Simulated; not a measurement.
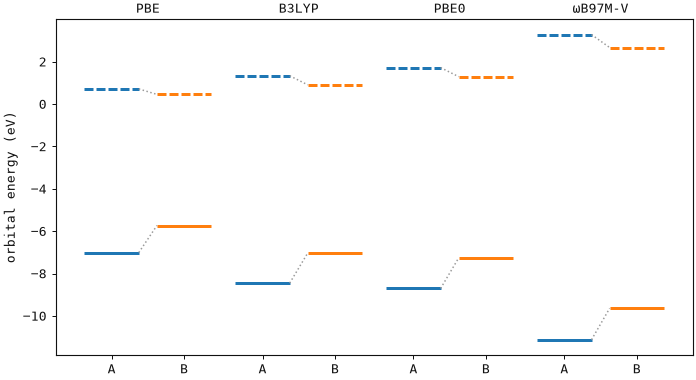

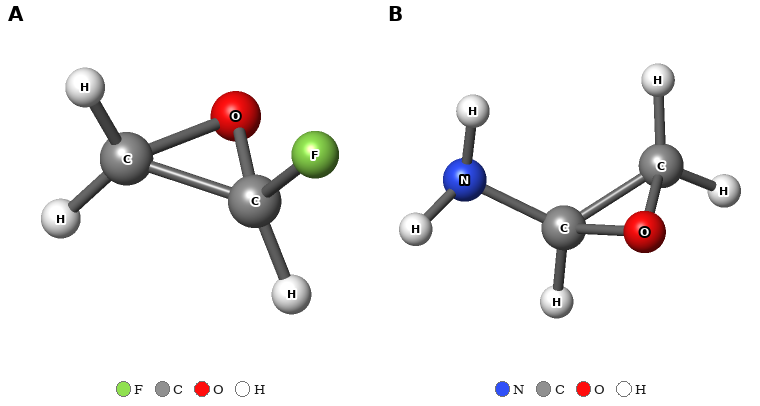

One change: A, C₂H₃FO (SMILES F[C@H]1CO1), becomes B, C₂H₅NO (SMILES N[C@H]1CO1). F on C is replaced by NH₂. HOMO (solid) and LUMO (dashed) computed in def2-TZVPP at PBE0-D4/def2-TZVP geometries, both minima by their frequencies, gas phase. Empty levels above zero depend strongly on the basis.

Q: What does the change do to HOMO and LUMO?

A: PBE: the HOMO rises by 1.28 eV, the LUMO falls by 0.26 eV, and the separation goes from 7.72 to 6.19 eV. B3LYP: the HOMO rises by 1.43 eV, the LUMO falls by 0.43 eV, and the separation goes from 9.79 to 7.93 eV. PBE0: the HOMO rises by 1.45 eV, the LUMO falls by 0.43 eV, and the separation goes from 10.42 to 8.55 eV. ωB97M-V: the HOMO rises by 1.48 eV, the LUMO falls by 0.61 eV, and the separation goes from 14.40 to 12.31 eV.

Q: Do the functionals agree on the effect?

A: They agree on the direction for both levels; the HOMO shift lies between 1.28 and 1.48 eV and the LUMO shift between −0.61 and −0.26 eV, while the separations themselves differ by up to 6.7 eV between functionals.
